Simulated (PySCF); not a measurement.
C$_{5}$H$_{7}$N (SMILES Cn1cccc1)

Input file:

```
{"job": {"kind": "uv", "xc": "PBE0", "basis": "def2-SVPD", "ip": true}, "charge": 0, "multiplicity": 1}
C      1.716144     0.550633     0.360269
N      0.282572     0.544199     0.238763
C     -0.501028    -0.576268     0.180832
C     -1.806146    -0.183872    -0.031816
C     -1.807554     1.234400    -0.111535
C     -0.502973     1.649698     0.055549
H      2.047045     1.504911     0.791948
H      2.212357     0.417830    -0.615476
H      2.041041    -0.257494     1.030751
H     -0.065811    -1.566695     0.300021
H     -2.666646    -0.845654    -0.109232
H     -2.668641     1.882430    -0.263190
H     -0.069173     2.647907     0.062457
```

Command:

```sh
OMP_NUM_THREADS=1 python probes_run.py task.json out
```

Geometry: PBE0-D3(BJ)/def2-SVP.

Level of theory: PBE0/def2-SVPD, SCF density, gas phase (PySCF).

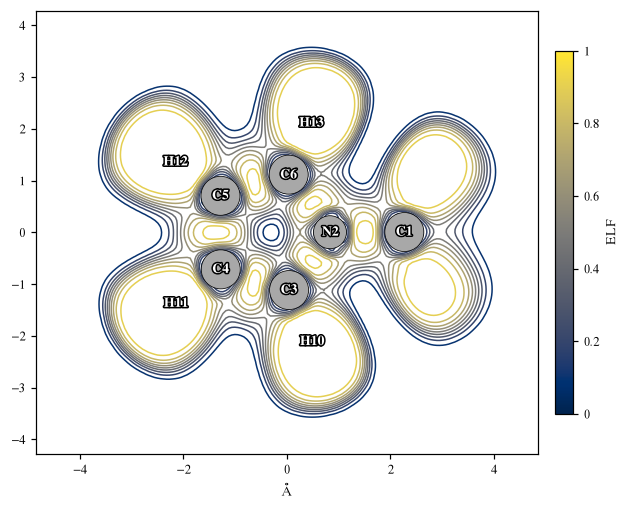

Figure 1. Electron localisation function on the plane of atoms C3, C4 and C5. Grey discs cover the atomic cores.

### Read the bonding off the picture.

- Atoms in the plane: C, N and H.
- C–N (1.37 Å): the ELF peaks at about 0.90 between the atoms (localised, covalent bonding).
- C–C (1.38 Å): the ELF peaks at about 0.95 between the atoms, as expected for localised, covalent bonding.
- C–H (1.09 Å): the ELF climbs to about 1 towards the hydrogen, as it does in any bond to H (an ordinary covalent bond to hydrogen).
- C–C (1.42 Å): the ELF peaks at about 0.95 between the atoms, as expected for a covalent bond.
- C–N (1.44 Å): the ELF peaks at about 0.95 between the atoms: localised, covalent bonding.

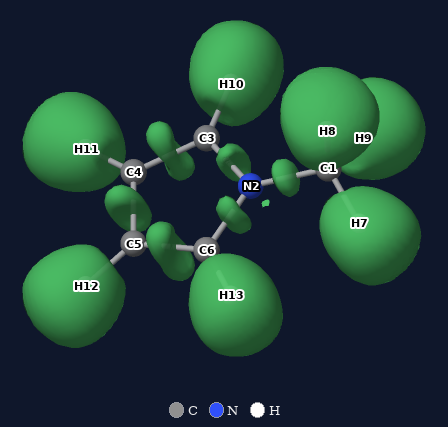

Figure 2. Isosurface of the ELF at 0.85 (green), seen at an oblique angle. Core shells and regions of very low density are left out.

### Where are the electrons localised?

The ELF exceeds this value in three regions between bonded C–C atoms (shared pairs), three regions between bonded C–N atoms (shared pairs) and seven regions around hydrogen nuclei.

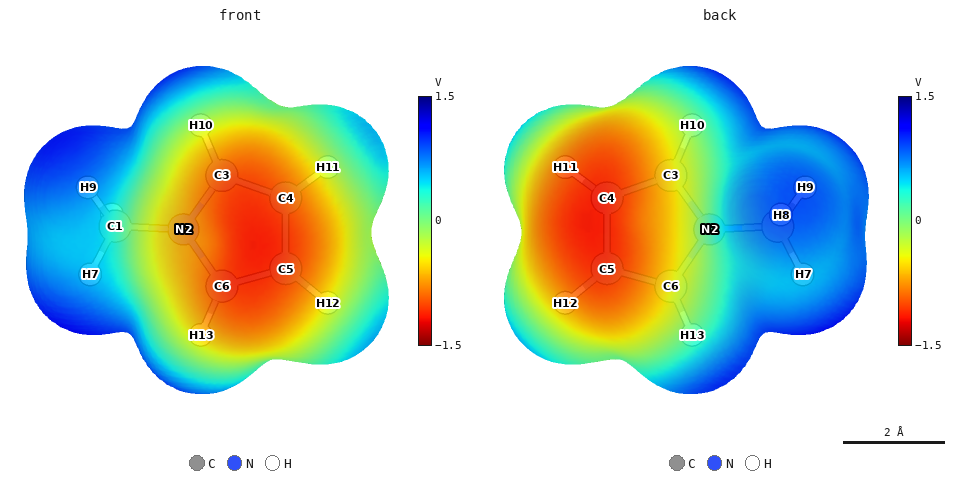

Figure 3. The electrostatic potential painted on the density surface at 0.002 e/bohr³, seen from the front and from behind; red is negative and blue positive.

### Which sites attract a positive test charge, and which a negative one?

A positive charge is drawn to the negative regions and a negative charge to the positive ones. The most negative region (about −1.2 V) lies over the π face of C4 and C5, the most positive (about +1.1 V) over H7 and H9.

### How polar is the molecule by this calculation?

Its dipole moment is 2.15 D.

The TDDFT PBE0/def2-SVPD run behind this (13 atoms in its input) took 42 s on one thread of AMD EPYC 7B13, with a peak memory of 0.88 GiB. The host was shared with other jobs, which can slow a run.
